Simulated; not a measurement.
## Run report: Ga$_{2}$P$_{2}$H, single-point calculation

- system: Ga$_{2}$P$_{2}$H (slab, 10 atoms in the cell)
- method: DFT, PBE, dispersion d3bj, plane waves, PAW

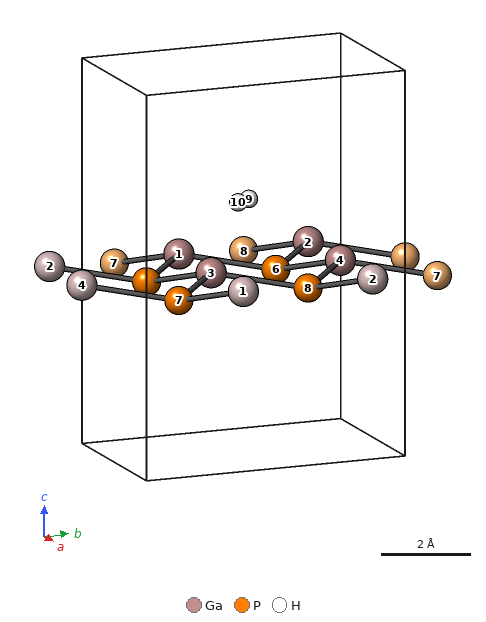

Fig. 1: The structure (ball-and-stick view of the cell of the calculation, with the vacuum cut short, seen slightly off an axis; neighbours outside the cell are drawn fainter; atoms are numbered from 1 in the order of the input).

Input file:
```yaml
crystal:
  lattice:
    - [7.7624158695, 0.0, 0.0]
    - [-3.8812079347, 6.7224493377, 0.0]
    - [0.0, 0.0, 18.3968054313]
  atoms:
    - { symbol: Ga, position: [0.1666666667, 0.3333333333, 0.2389983113] }
    - { symbol: Ga, position: [0.1666666667, 0.8333333333, 0.2389983113] }
    - { symbol: Ga, position: [0.6666666667, 0.3333333333, 0.2389983113] }
    - { symbol: Ga, position: [0.6666666667, 0.8333333333, 0.2389983113] }
    - { symbol: P, position: [0.3333333333, 0.1666666667, 0.2174290539] }
    - { symbol: P, position: [0.3333333333, 0.6666666667, 0.2174290539] }
    - { symbol: P, position: [0.8333333333, 0.1666666667, 0.2174290539] }
    - { symbol: P, position: [0.8333333333, 0.6666666667, 0.2174290539] }
    - { symbol: H, position: [0.4721083804, 0.5278916196, 0.3156420528] }
    - { symbol: H, position: [0.5278916196, 0.4721083804, 0.3156420528] }
basis:
  xc_grid: 3
kpoints:
  mp_grid: { grid: [6, 6, 1] }
hamiltonian:
  xc: pbe
  pseudopotentials: { kind: paw, source: dft }
  dispersion: d3bj
scf:
  occupations: { method: gaussian, width: 0.05 }
  mixing: { algorithm: broyden, beta: 0.7 }
output:
  forces: true
  eigenvalues: true
efield:
  axis: 3
  dipole_correction: true
  ramp_width: 0.04
```

Machine: 1 thread of Arm Neoverse V2, 24 GiB of memory available, shared host.

Launched with:
```bash
dft run input.yaml --threads 1 --pin off --max-ram 3072MiB --backend cpu --events-out ev --progress --plain --runs-dir out
```

Output:
```
Engine: dft, aarch64-unknown-linux-gnu
Pseudopotentials: kind: paw
Pseudopotential: Ga, paw, valence charge 21, recommended cutoff 1020 eV (normal), Ga.paw
Pseudopotential: P, paw, valence charge 5, recommended cutoff 600 eV (normal), P.paw
Pseudopotential: H, paw, valence charge 1, recommended cutoff 800 eV (normal), H.paw
Functional definition: PBE
  parameter kappa = 0.804
  parameter beta = 0.06672455060314922
  exchange = pbe_x(kappa = kappa, mu = beta*pi^2/3)
  correlation = pbe_c(beta = beta)
Error: memory limit exceeded: the `scf loop` phase needs 3.57 GiB against the run's memory maximum of 3.00 GiB; largest carriers: ion tables 1.00 GiB, wavefunctions 0.88 GiB, density mixer 0.35 GiB, unmodelled-tail allowance 0.28 GiB, eigensolver slots 0.28 GiB; this run sums exchange and correlation above basis.xc_grid: 1 (its plan line states the level, which a resume's fixed deck keeps): xc box scratch, where this phase holds it, is freed by typing basis.xc_grid: 1 where that is served, the dense box, on which forces and the stress change with where the atoms sit on the grid; above 1 it holds sets of fields, each of the dense FFT grid's size, one where xc_sum_sets_ram_shed is told, and more where that grid is small for the threads, which a lower --threads can ease, or where more sets divide its points along the first axis more evenly among the threads; basis.xc_grid: 2 can take less where it holds more than four sets; beside a kernel that the sum folds it holds no such fields, which stand under nonlocal-correlation fold; on files that bring a core charge a lower level frees more under converged xc re-evaluation or converged xc re-evaluation excess, where this phase holds it, and far more under ion tables or, behind the SCF, source scf tables, which hold that charge on the exchange–correlation grid, the cube of the level in points for each point of the dense grid (where the key is left out runs that use forces, runs that use the stress, dielectric runs by a finite field, finite-displacement phonons, runs of phonons.displacement_patterns under a GGA or a meta-GGA, phonons by method: dfpt, dielectric runs by the response, runs on support functions, runs on PAW files under a meta-GGA or a hybrid on one, runs at kind: all_electron or under a hybrid on a GGA, runs under a text's formulas of a gradient, and runs on PAW files that evaluate rPW86 or Becke's exchange or LYP's correlation can take a finer level, which can go by the root key accuracy; a number is taken as typed; a frozen pass over a finer state takes that state's level too); a lower level also moves a phonon response's frequencies, a U that a linear-response series measures and a field's Born charges, by the response (dielectric, § Limitations, in the input reference) or by a finite field; with basis.ecutrho_ratio left out a phonons.method: dfpt run under a GGA can take a denser grid at level 1, and more memory; under checkpoint.post_process_only, output.atomic_orbital_hamiltonian's pass stands at its saved state's level: that level is lowered only in the run that saves the state, and a lower --threads takes less chiefly on a dense grid that is small for the threads; a later phase of this entry needs more than this one; a spill directory would not be enough: with 13 of 13 wavefunction blocks spilled the largest phase would still need 3.30 GiB
with nothing else changed it takes a maximum of at least 3.58 GiB, with nothing to spare, and 3.94 GiB leaves up to a tenth: --max-ram 3.94GiB where that set the maximum, else more of the term that did, and with no share typed, where 3.94 GiB is over 0.88 of the host's memory or its container's limit, a share of 0.88 or more that holds the maximum too (--max-ram-frac F), where one does; The budget is ten elevenths of this run's memory maximum, which was set by `override`, `--max-ram`. Only more of that lifts it, as far as the next of its terms, where there is one: `probe`, the memory found free on the host or within its container's limit (plus what this process already holds); `hard-limit-fraction`, `--max-ram-frac`'s share of the host's memory or its container's limit, at most the whole. Or run on fewer --threads (every phase holds memory for each worker), or reduce the deck (k-points, bands, cutoff, basis.xc_grid; a resume cannot: its deck is fixed); --dry-run prints the memory plan (there is none under scf.eigensolver.kind: dense, nor of a phonons: deck that is refused for the q-mesh of its integrals; under relax.cell it leaves out what runs after the relaxation; the manual's page Python interface lists what else it leaves out, under The engine at run.memory_plan())
```

What the run reported:

```csv
quantity,value
outcome,refused by the program
```

Diagnosis:

Settings chosen away from the usual ones: basis.xc_grid set to 3; scf.mixing.algorithm set to broyden; scf.mixing.beta set to 0.7; hamiltonian.pseudopotentials set to {"kind": "paw", "source": "dft"}; basis.ecutwfc removed. The program refused the input: “memory limit exceeded: the `scf loop` phase needs 3.57 GiB against the run's memory maximum of 3.00 GiB; largest carriers: ion tables 1.00 GiB, wavefunctions 0.88 GiB, density mixer 0.35 GiB, unmodelled-tail allowance 0.28 GiB, eigensolver slots 0.28 GiB …”

Time and hardware: the run behind this (10 atoms in its input) lasted 3.6 s of wall time on one thread of Arm Neoverse V2. The machine was shared, so the time is rough. The program was a development build.
